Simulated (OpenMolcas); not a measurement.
# A workflow on SnSiH4ClF (SMILES [F][SnH]([SiH3])[Cl])

We compute the energy (HF/ANO-R0), then a single-point energy (CASSCF(2,2)/ANO-R1), then an energy scan (CASPT2(2,2)/ANO-R1), then the energy along one coordinate (SC-NEVPT2(2,2)/ANO-R1), then the energy along one coordinate (MC-PDFT[tPBE](2,2)/ANO-R1) of SnSiH4ClF. 

Program for the calculation: OpenMolcas 26.06.

## (1) The system as given

SnSiH4ClF has 8 atoms, charge 0, and is taken as a singlet. As SMILES, `[F][SnH]([SiH3])[Cl]`. The coordinates come from a PBE0-D4/def2-TZVP relaxation.

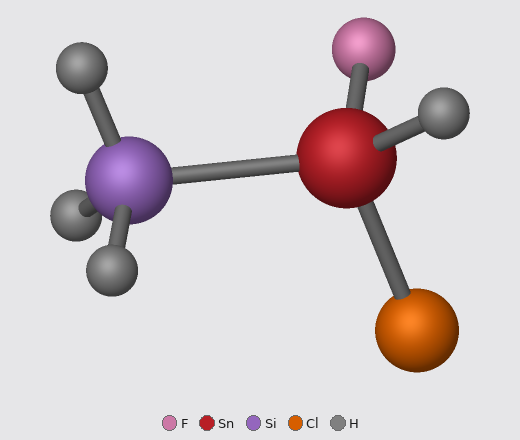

The structure, seen from a chosen angle (fluorine pink, tin red, silicon purple, chlorine orange, hydrogen grey).

## (2) A single-point energy at HF/ANO-R0 (sfX2C) (run 1)

struct.xyz reads:

```xyz
8

F     -2.164400     1.207300     0.065000
Sn    -0.491100     0.743900    -0.760400
Si     0.772400    -0.710700     0.928600
Cl    -1.103700    -0.588800    -2.566200
H      0.081000     2.212200    -1.406000
H      1.077500     0.107800     2.127500
H      2.025400    -1.174900     0.284900
H     -0.104900    -1.854000     1.270900
```

step1.input reads:

```
* ClFH4SiSn Hartree-Fock

&GATEWAY
  COORD
  struct.xyz
  BASIS
  ANO-R0
  GROUP
  NoSym

&SEWARD

&SCF
  PRORBITALS
  0

&LOCALISATION
  OCCUPIED
  FREEZE
  PIPEK-MEZEY

&LOCALISATION
  FILEORB
  $Project.LocOrb
  VIRTUAL
  PIPEK-MEZEY
```

On the command line:

```sh
export MOLCAS_MEM=1860
pymolcas step1.input > step1.log
```

Output (excerpt; [...] marks lines left out):

```text
--- Start Module: gateway ---
[...]
--- Stop Module: gateway /rc=_RC_ALL_IS_WELL_ ---
[...]
      Basis functions           54
[...]
       Convergence after  12 Iterations
[...]
::    Total SCF energy                              -7025.5971854401
[...]
      Total spin, S                                     0.0000000000
[...]
      Total electronic charge=   94.000000
      Total            charge=   -0.000000
[...]
      Dipole Moment (debye):
      Origin of the operator (angstrom)=   -0.5532    0.3446   -0.7354
                   X=  2.9232E-02               Y=  3.5735E-01               Z=  4.7693E-01           Total=  5.9667E-01
      Quadrupole Moment (debye*angstrom):
[...]
--- Start Module: localisation ---
[...]
--- Stop Module: localisation /rc=_RC_ALL_IS_WELL_ ---
--- Start Module: localisation ---
[...]
--- Stop Module: localisation /rc=_RC_ALL_IS_WELL_ ---
[...]
```

It took 5.4 s on 1 thread of Intel Xeon 6975P-C (Granite Rapids), shared host; peak memory 0.42 GiB.

## (3) A single-point energy at CASSCF(2,2)/ANO-R1 (sfX2C, RICD fitting) (run 2)

struct.xyz is that of step 2.

step2.inp reads:

```
>>> EXPORT MOLCAS_PRINT=2
&GATEWAY
Coord=struct.xyz
Basis=ANO-R0
Group=NoSym
&SEWARD
&RASSCF
FileOrb=$CurrDir/step1.LocOrb
Alter=2
1 37 47
1 48 51
Spin=1
Nactel=2 0 0
Inactive=46
Ras2=2
OrbListing=Nothing
>>> COPY $Project.RunFile RUNFIL1
>>> COPY $Project.RasOrb INPORB
&GATEWAY
Coord=struct.xyz
Basis=ANO-R1
Group=NoSym
RICD
&SEWARD
>>> COPY $Project.RunFile RUNFIL2
&EXPBAS
&RASSCF
FileOrb=$Project.ExpOrb
Spin=1
Nactel=2 0 0
Inactive=46
Ras2=2
OrbListing=Nothing
OrbAppear=Compact
```

On the command line:

```sh
export MOLCAS_MEM=1860
pymolcas step2.inp > step2.log
```

Output (excerpt; [...] marks lines left out):

```text
--- Start Module: gateway ---
[...]
      Basis functions           54
[...]
      Number of active orbitals                  2
[...]
      Spin quantum number                      0.0
[...]
      Active orbitals                            2
[...]
      Number of CSFs                             3
[...]
      Number of root(s) required                 1
[...]
      Convergence after 11 iterations
[...]
      printout of CI-coefficients larger than  0.05 for root  1
      energy=   -7025.604571
      conf/sym  11     Coeff  Weight
             1  20   0.99566 0.99134
             3  02  -0.09304 0.00866
      Natural orbitals and occupation numbers for root  1
      sym 1:   1.982686   0.017314
      ************************************************************************************************************************
      *                                                    Final results                                                     *
[...]
::    RASSCF root number  1 Total energy:  -7025.60457070
[...]
      Basis functions          113
[...]
      Convergence after 14 iterations
[...]
::    RASSCF root number  1 Total energy:  -7026.26548416
[...]
      Total electronic charge=   94.000000
      Total            charge=   -0.000000
[...]
```

Wall time 21 s (1 thread of Intel Xeon 6975P-C (Granite Rapids), shared host); peak memory 0.41 GiB.

## (4) The energy along one coordinate at CASPT2(2,2)/ANO-R1 (sfX2C, RICD fitting, ipea shift 0.25 Eh, pt2 variant SS) (run 3)

step3.inp reads:

```
* ClFH4SiSn CASPT2
>>> COPY $CurrDir/step2.RasOrb $Project.RasOrb
>>> ForEach K in (1, 2, 3, 4, 5, 6, 7, 8, 9)

&GATEWAY
 Coord
 $CurrDir/point$K.xyz
 Basis
 ANO-R1
 Group
 NoSym
 RICD

&SEWARD

&RASSCF
 FileOrb
 $Project.RasOrb
 Spin
 1
 Nactel
 2 0 0
 Inactive
 46
 Ras2
 2
 OrbListing
 Nothing
 OrbAppear
 Compact

&CASPT2
 Imaginary
 0.2
 Frozen
 29
>>> EndDo
```

On the command line:

```sh
export MOLCAS_MEM=1860
pymolcas step3.inp > step3.log
```

Output:

```text
--- Start Module: gateway ---

                                              &GATEWAY

                       available to each process: 1.9 GB of memory, 1 thread

++    Symmetry information:
      ---------------------

                    Character Table for C1

                             E
                    a        1  x, y, xy, Rz, z, xz, Ry, yz, Rx, I
--

++    Basis set information:
      ----------------------

      Basis set label: F.ANO-R...3S2P1D.

      Electronic valence basis set:
      ------------------
      Associated Effective Charge   9.000000 au
      Associated Actual Charge      9.000000 au
      Nuclear Model: Finite nucleus - Gaussian distribution
        Gaussian exponent, Xi/bohr**(-2):  5.35469E+08

      Shell  nPrim  nBasis  Cartesian Spherical Contaminant
         s      13       3        X
         p       8       2        X
         d       4       1                 X

      Basis set label: SN.ANO-R...6S5P3D1F.

      Electronic valence basis set:
      ------------------
      Associated Effective Charge  50.000000 au
      Associated Actual Charge     50.000000 au
      Nuclear Model: Finite nucleus - Gaussian distribution
        Gaussian exponent, Xi/bohr**(-2):  1.90677E+08

      Shell  nPrim  nBasis  Cartesian Spherical Contaminant
         s      23       6        X
         p      18       5        X
         d      12       3                 X
         f       6       1                 X

      Basis set label: SI.ANO-R...4S3P1D.

      Electronic valence basis set:
      ------------------
      Associated Effective Charge  14.000000 au
      Associated Actual Charge     14.000000 au
      Nuclear Model: Finite nucleus - Gaussian distribution
        Gaussian exponent, Xi/bohr**(-2):  4.34677E+08

      Shell  nPrim  nBasis  Cartesian Spherical Contaminant
         s      16       4        X
         p      11       3        X
         d       7       1                 X

      Basis set label: CL.ANO-R...4S3P1D.

      Electronic valence basis set:
      ------------------
      Associated Effective Charge  17.000000 au
      Associated Actual Charge     17.000000 au
      Nuclear Model: Finite nucleus - Gaussian distribution
        Gaussian exponent, Xi/bohr**(-2):  3.84638E+08

      Shell  nPrim  nBasis  Cartesian Spherical Contaminant
         s      17       4        X
         p      11       3        X
         d       7       1                 X

      Basis set label: H.ANO-R...2S1P.

      Electronic valence basis set:
      ------------------
      Associated Effective Charge   1.000000 au
      Associated Actual Charge      1.000000 au
      Nuclear Model: Finite nucleus - Gaussian distribution
        Gaussian exponent, Xi/bohr**(-2):  2.12482E+09

      Shell  nPrim  nBasis  Cartesian Spherical Contaminant
         s       7       2        X
         p       4       1        X
--

++    Molecular structure info:
      -------------------------

                    ************************************************
                    **** Cartesian Coordinates / bohr, angstrom ****
                    ************************************************

     Center  Label                x              y              z                     x              y              z
        1      F1              -4.032454       2.436176       0.349442             -2.133883       1.289169       0.184917
        2      SN2             -0.870376       1.560477      -1.210337             -0.460583       0.825769      -0.640483
        3      SI3              1.517293      -1.188318       1.981410              0.802917      -0.628831       1.048517
[... 4 lines of this table left out ...]
        8      H8              -0.140563      -3.348842       2.628263             -0.074383      -1.772131       1.390817

                    ***************************************
                    *    InterNuclear Distances / bohr    *
                    ***************************************

               1 F1            2 SN2           3 SI3           4 CL4           5 H5            6 H6
    1 F1       0.000000
    2 SN2      3.632975        0.000000
    3 SI3      6.826418        4.841910        0.000000
    4 CL4      6.345168        4.396318        7.499199        0.000000
    5 H5       5.416460        3.218089        7.188846        6.151103        0.000000
    6 H6       7.435596        6.135912        2.522785        9.621439        7.874841        0.000000
    7 H7       9.117347        6.297983        2.802815        8.075910        8.042396        4.377860
    8 H8       7.335276        6.274464        2.799066        7.864910        9.206348        4.392821

               7 H7            8 H8
    7 H7       0.000000
    8 H8       4.617878        0.000000

                    *******************************************
                    *    InterNuclear Distances / angstrom    *
                    *******************************************

               1 F1            2 SN2           3 SI3           4 CL4           5 H5            6 H6
    1 F1       0.000000
    2 SN2      1.922487        0.000000
    3 SI3      3.612385        2.562228        0.000000
    4 CL4      3.357718        2.326431        3.968405        0.000000
    5 H5       2.866267        1.702939        3.804173        3.255024        0.000000
    6 H6       3.934748        3.246985        1.335000        5.091446        4.167187        0.000000
    7 H7       4.824692        3.332749        1.483186        4.273588        4.255853        2.316664
    8 H8       3.881661        3.320303        1.481202        4.161931        4.871790        2.324581

[... 151 lines left out ...]
      Convergence after 12 iterations
[... 12 lines left out ...]
      conf/sym  11     Coeff  Weight
[... 14 lines left out ...]
      RASSCF energy for state  1                  -7026.25504437
[... 42 lines left out ...]
      Dipole Moment (debye):
[... 130 lines left out ...]
      Imaginary shift                            0.20
[... 51 lines left out ...]
      Total energy:           -7027.0906644502
[... 311 lines left out ...]
                                         RASSCF iterations: Energy and convergence statistics
[... 22 lines left out ...]
      energy=   -7026.265481
[... 11 lines left out ...]
++    Final optimization conditions:
[... 17 lines left out ...]
      Von Neumann Entropy (Root   1) =  0.07780
[... 117 lines left out ...]
 ###    WARNING: User changed nr of frozen orbitals.                         ###
[... 89 lines left out ...]
      Reference energy:       -7026.2654812852
[... 242 lines left out ...]
      Nuclear repulsion energy =  606.42538064
[... 90 lines left out ...]
      printout of CI-coefficients larger than  0.05 for root  1
[... 9 lines left out ...]
      *                                                    Final results                                                     *
[... 19 lines left out ...]
::    RASSCF root number  1 Total energy:  -7026.26057963
[... 111 lines left out ...]
      Spin density orbitals for root   1 are written to the SPDORB.1 file
[... 98 lines left out ...]
  FINAL CASPT2 RESULT:
[... 30 lines left out ...]
::    CASPT2 Root  1     Total energy:  -7027.09413370
[... 302 lines left out ...]
      Note: transformation to natural orbitals
[... 8 lines left out ...]
      Natural orbitals and occupation numbers for root  1
[... 20 lines left out ...]
      Final state energy(ies):
[... 113 lines left out ...]
      Natural orbitals for root   1 are written to the RASORB.1 file
[... 72 lines left out ...]
 Compute H0 matrices for state    1
[... 34 lines left out ...]
      Reference weight:           0.81111
[... 317 lines left out ...]
      Convergence after 10 iterations
[... 12 lines left out ...]
      conf/sym  11     Coeff  Weight
[... 14 lines left out ...]
      RASSCF energy for state  1                  -7026.20745758
[... 42 lines left out ...]
      Dipole Moment (debye):
[... 134 lines left out ...]
      Imaginary shift                            0.20
[... 49 lines left out ...]
      Total energy:           -7027.0379389551
[... 308 lines left out ...]
                                         RASSCF iterations: Energy and convergence statistics
[... 22 lines left out ...]
      energy=   -7026.172645
[... 11 lines left out ...]
++    Final optimization conditions:
[... 17 lines left out ...]
      Von Neumann Entropy (Root   1) =  0.47237
[... 121 lines left out ...]
 ###    WARNING: User changed nr of frozen orbitals.                         ###
[... 87 lines left out ...]
      Reference energy:       -7026.1726446009
[... 244 lines left out ...]
      Nuclear repulsion energy =  601.95020724
[... 90 lines left out ...]
      printout of CI-coefficients larger than  0.05 for root  1
[... 9 lines left out ...]
      *                                                    Final results                                                     *
[... 19 lines left out ...]
::    RASSCF root number  1 Total energy:  -7026.14704299
[... 110 lines left out ...]
      Spin density orbitals for root   1 are written to the SPDORB.1 file
[... 96 lines left out ...]
  FINAL CASPT2 RESULT:
[... 31 lines left out ...]
::    CASPT2 Root  1     Total energy:  -7026.97420212
[... 302 lines left out ...]
      Note: transformation to natural orbitals
[... 8 lines left out ...]
      Natural orbitals and occupation numbers for root  1
[... 20 lines left out ...]
      Final state energy(ies):
[... 110 lines left out ...]
      Natural orbitals for root   1 are written to the RASORB.1 file
[... 72 lines left out ...]
 Compute H0 matrices for state    1
[... 32 lines left out ...]
      Reference weight:           0.81166
[... 318 lines left out ...]
      Convergence after  8 iterations
[... 12 lines left out ...]
      conf/sym  11     Coeff  Weight
[... 14 lines left out ...]
      RASSCF energy for state  1                  -7026.12988532
[... 42 lines left out ...]
      Dipole Moment (debye):
[... 61 lines left out ...]
      NBO located      0.999 non-bonded electrons on atom SI3
      NBO located      1.000 non-bonded electrons on atom SI3
      NBO located      1.000 non-bonded electrons on atom SI3
      NBO located      1.000 non-bonded electrons on atom SI3
      NBO located      1.001 non-bonded electrons on atom SI3
      NBO located      0.999 non-bonded electrons on atom CL4
      NBO located      1.000 non-bonded electrons on atom CL4
      NBO located      1.000 non-bonded electrons on atom CL4
      NBO located      1.000 non-bonded electrons on atom CL4
      NBO located      1.000 non-bonded electrons on atom CL4
      The remaining   14.752 electrons are to be considered as diffuse
--

--

      Average orbitals are written to the RASORB file
      Natural orbitals for root   1 are written to the RASORB.1 file
      Spin density orbitals for root   1 are written to the SPDORB.1 file

--- Stop Module: rasscf /rc=_RC_ALL_IS_WELL_ ---
--- Module rasscf spent 3 seconds ---

--- Start Module: caspt2 ---

                                              &CASPT2

                       available to each process: 1.9 GB of memory, 1 thread

 ###############################################################################
 ###    WARNING: User changed nr of frozen orbitals.                         ###
 ###############################################################################

++    Wave function specifications:
      -----------------------------

      Number of closed shell electrons          34
      Number of electrons in active shells       2
      Max number of holes in RAS1 space          0
      Max number of electrons in RAS3 space      0
      Number of inactive orbitals               17
      Number of active orbitals                  2
      Number of secondary orbitals              65
      Spin quantum number                      0.0
      State symmetry                             1
      Number of CSFs                             3
      Number of CASSCF root(s) available         1
      CASPT2 state passed to geometry opt.       1
      A file JOBMIX will be created
      This is a CASSCF or RASSCF reference function
--

++    Orbital specifications:
      -----------------------

      Symmetry species                           1
                                                 a
      Frozen orbitals                           29
      Inactive orbitals                         17
      Active orbitals                            2
      Secondary orbitals                        65
      Deleted orbitals                           0
      Number of basis functions                113
--

++    CASPT2 specifications:
      ----------------------

      Type of calculation                        SS-CASPT2
      Fock operator                              state-specific
      IPEA shift                                 0.25
      Real shift                                 0.00
      Imaginary shift                            0.20
      The input orbitals will be transformed to quasi-canonical
--

--------------------------------------------------------------------------------
 Estimated memory requirements:
  POLY3 :                   250070
  RHS:                      934594
  SIGMA :                   906370
  PRPCTL:                        0
 Available workspace:    232484478

++ CASPT2 computation for group   1

********************************************************************************
 Multi-State initialization phase begins for group   1
--------------------------------------------------------------------------------
********************************************************************************
 Compute H0 matrices for state    1
--------------------------------------------------------------------------------
--------------------------------------------------------------------------------
 H0 matrices have been computed.

********************************************************************************
  CASPT2 EQUATION SOLUTION
--------------------------------------------------------------------------------

  Total nr of CASPT2 parameters:
   Before reduction:      810891
   After  reduction:      799167

 Variance of |WF0>:       3.8342970099

 The contributions to the second order correlation energy in atomic units.
-----------------------------------------------------------------------------------------------------------------------------
  IT.      VJTU        VJTI        ATVX        AIVX        VJAI        BVAT        BJAT        BJAI        TOTAL       RNORM
-----------------------------------------------------------------------------------------------------------------------------
   1    -0.000000   -0.000011   -0.000000   -0.002953   -0.005910   -0.000051   -0.019180   -0.793601   -0.821706    0.000948
   2    -0.000000   -0.000011   -0.000000   -0.002985   -0.005913   -0.000051   -0.019188   -0.793612   -0.821761    0.000103
   3    -0.000000   -0.000011   -0.000000   -0.002986   -0.005912   -0.000051   -0.019187   -0.793610   -0.821757    0.000010
   4    -0.000000   -0.000011   -0.000000   -0.002986   -0.005912   -0.000051   -0.019187   -0.793610   -0.821757    0.000001
-----------------------------------------------------------------------------------------------------------------------------

  FINAL CASPT2 RESULT:

      Reference energy:       -7026.1298853221
      E2 (Non-variational):      -0.8217567779
      Shift correction:          -0.0035726527
      E2 (Variational):          -0.8253294306
      Total energy:           -7026.9552147527
      Residual norm:              0.0000001566
      Reference weight:           0.81200

      Contributions to the CASPT2 correlation energy
      Active & Virtual Only:         -0.0000511214
      One Inactive Excited:          -0.0221726300
      Two Inactive Excited:          -0.7995330265

++ Denominators, etc.
--------------------------------------------------------------------------------------------------------------
 Report on small energy denominators, large coefficients, and large energy contributions.
CASE  SYMM ACTIVE-MIX  NON-ACTIVE INDICES          DENOMINATOR     RHS VALUE       COEFFICIENT     CONTRIBUTION
BJAIP    1  Se1.069 In1.045 Se1.069 In1.045         2.39803777      0.06518894     -0.02699589     -0.00175983
BJAIP    1  Se1.070 In1.045 Se1.070 In1.045         2.40407775      0.07896752     -0.03262315     -0.00257617
BJAIM    1  Se1.109 In1.039 Se1.109 In1.040         7.55686095     -0.23665546      0.03129481     -0.00740609
BJAIM    1  Se1.068 In1.044 Se1.069 In1.045         2.39588921     -0.06308736      0.02615192     -0.00164986
BJAIM    1  Se1.069 In1.044 Se1.069 In1.045         2.41484669      0.10106403     -0.04156373     -0.00420060
BJAIM    1  Se1.069 In1.045 Se1.069 In1.046         2.36653336     -0.07102188      0.02980840     -0.00211705
--

   (Skipping property calculation,
    use PROP keyword to activate)
--

  Total CASPT2 energies:
::    CASPT2 Root  1     Total energy:  -7026.95521475

  A NEW JOBIPH FILE NAMED 'JOBMIX' IS PREPARED.
********************************************************************************
--- Stop Module: caspt2 /rc=_RC_ALL_IS_WELL_ ---
--- Module caspt2 spent 1 second ---

>>> END FOREACH

.##################.
.# Happy landing! #.
.##################.

    Timing: Wall=145.68 User=135.04 System=10.53
```

Wall time 2.4 min (1 thread of Intel Xeon 6975P-C (Granite Rapids), shared host); peak memory 0.27 GiB.

The scan, from its lowest point:

```csv
H6–Si3 (Å),energy (kJ/mol)
1.335,24.6
1.483,0.0
1.632,15.4
1.854,72.1
2.151,163.0
2.522,259.0
2.967,330.3
3.560,368.5
4.450,380.2
```

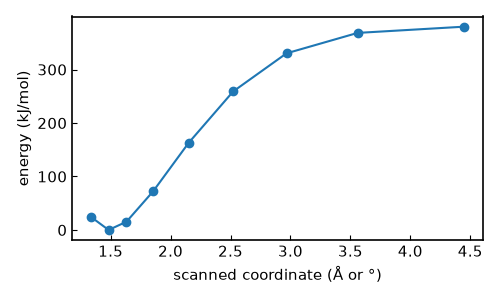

Energy along the scan.

(Continued in part 2 of 3.)
